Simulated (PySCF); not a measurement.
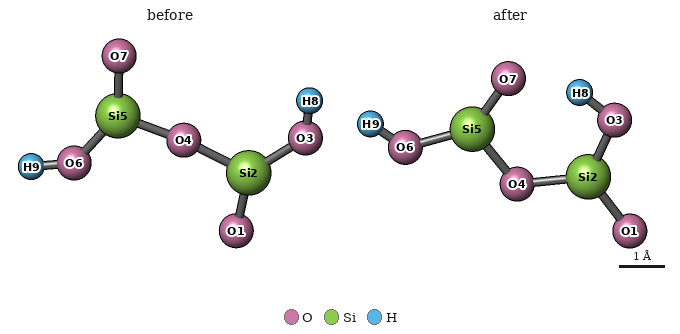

The structure of Si₂H₂O₅ (charge +1, multiplicity 2) before (left) and after (right) a relaxation, at one scale.

Style: ball-and-stick. Shown at a tilt.

The start comes from GFN2-xTB. Its atoms were then displaced at random by about 0.01 Å.

All numbers below come from PBE0-D3(BJ)/def2-SVP geometry optimisation, gas phase (PySCF). 

Q: Summarise the run.

A: H8 moves most after the best rigid fit: 1.57 Å. Largest moves by element: H 1.57 Å, O 1.23 Å, Si 0.46 Å. Some distances before and after: Si2–Si5 3.224 → 2.830 Å, O1–Si2 1.504 → 1.637 Å, O4–Si5 1.581 → 1.690 Å, O3–H8 0.949 → 1.033 Å. Bond angles that change, for instance: Si2–O4–Si5 173.0° → 118.0°, Si2–O3–H8 131.6° → 108.7°, O1–Si2–O3 136.7° → 123.5°. After 29 geometry steps the energy has fallen by 0.594 eV.

The PBE0-D3(BJ)/def2-SVP geometry optimisation behind this (9 atoms in its input) took 4.8 min of wall time on one thread of Arm Neoverse V1, with a peak memory of 0.49 GiB. The host was shared, so the time is rough.
